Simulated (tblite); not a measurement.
## Run report: GeHBr, polarizability calculation

- system: GeHBr, SMILES [GeH][Br]
- method: GFN2-xTB, U-SCC (tblite 0.8.0)

The geometry comes from this level: PBE0-D4/def2-TZVP.

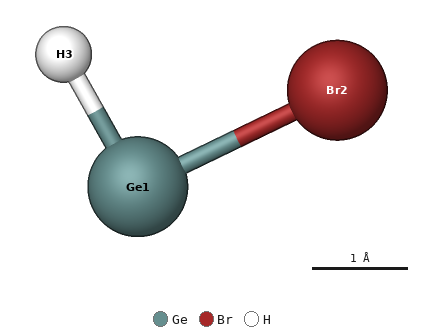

Fig. 1: The structure as given in the input (ball-and-stick view, seen at a tilt; atoms are numbered from 1 in the order of the input). Sticks mark near contacts.

## Input file (xtb_job.py)
```python
import json
import numpy as np
from tblite.interface import Calculator
from tblite.library import ffi
from tblite.interface import symbols_to_numbers

symbols = list(map(str, np.loadtxt("start.xyz", skiprows=2, usecols=0, dtype=str, ndmin=1)))
numbers = np.array(symbols_to_numbers(symbols))
positions = np.loadtxt("start.xyz", skiprows=2, usecols=(1, 2, 3), ndmin=2) / 0.5291772

def dipole(field):
    calc = Calculator("GFN2-xTB", numbers, positions, charge=0, uhf=0)
    calc.set("verbosity", 0)
    calc.set("temperature", 500 * 3.166811563e-6)  # kB T in hartree
    calc.set("accuracy", 0.01)
    calc.set("guess", 0)  # sad
    calc.set("max-iter", 80)
    calc.add("spin-polarization", 1.0)
    calc.add("electric-field", ffi.new("double[3]", list(field)))
    return calc.singlepoint()

F = 0.002  # field step, atomic units
result = dipole([0.0, 0.0, 0.0])
alpha = np.array([(dipole(F * v).get('dipole') - dipole(-F * v).get('dipole')) / (2 * F) for v in np.eye(3)])
print(f"E = {result.get('energy'):.8f} Eh")
print("polarizability tensor (bohr^3)")
for row in alpha:
    print("".join(f"{v:12.4f}" for v in row))
w = np.linalg.eigvalsh((alpha + alpha.T) / 2)
print("principal values", np.round(w, 3), " isotropic %.3f" % w.mean())
out = {k: np.asarray(result.get(k)).tolist() for k in ("energy", "gradient", "charges", "dipole", "orbital-energies", "orbital-occupations")}
out.update(symbols=symbols, positions=(positions * 0.529177210903).tolist(), alpha=alpha.tolist())
json.dump(out, open("results.json", "w"))
```

## File start.xyz
```
3

Ge     0.359400    -0.859900     0.094000
Br     0.673600     1.417200     0.525900
H     -1.044000    -0.622200    -0.633200
```

Machine: 1 thread of Arm Neoverse V1, 24 GiB of memory available, shared host.

Launched with:
```bash
python xtb_job.py
```

## Log
```
E = -6.58046824 Eh
polarizability tensor (bohr^3)
     76.1290      8.9162      1.0236
      8.9188    139.5484     12.1186
      1.0244     12.1156     78.0885
principal values [ 74.578  76.139 143.049]  isotropic 97.922
```

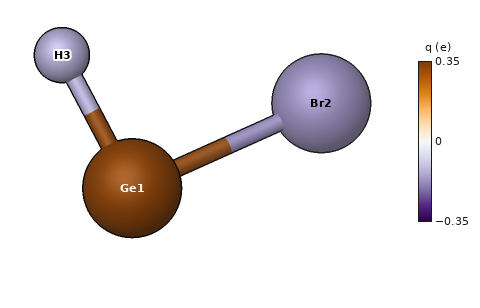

Fig. 2: Mulliken charges, as the colour of each atom (ball-and-stick view, seen at a tilt; atoms are numbered from 1 in the order of the input). By element: Ge +0.33, Br −0.19 and H −0.15 e.

## Results in brief

- outcome: converged
- total energy: −6.580468 hartree
- basis functions: 19
- largest force: 0.570 eV/Å
- HOMO: −11.05 eV
- LUMO: −8.08 eV
- dipole moment: 5.71 D
- peak memory: 0.11 GiB

## Notes

Settings chosen away from the usual ones: etemp; field; guess; max_iter; spinpol.

Time and hardware: the tblite run behind this (3 atoms in its input) took 0.17 s (wall time) on one thread of Arm Neoverse V1. The machine was shared with other jobs.
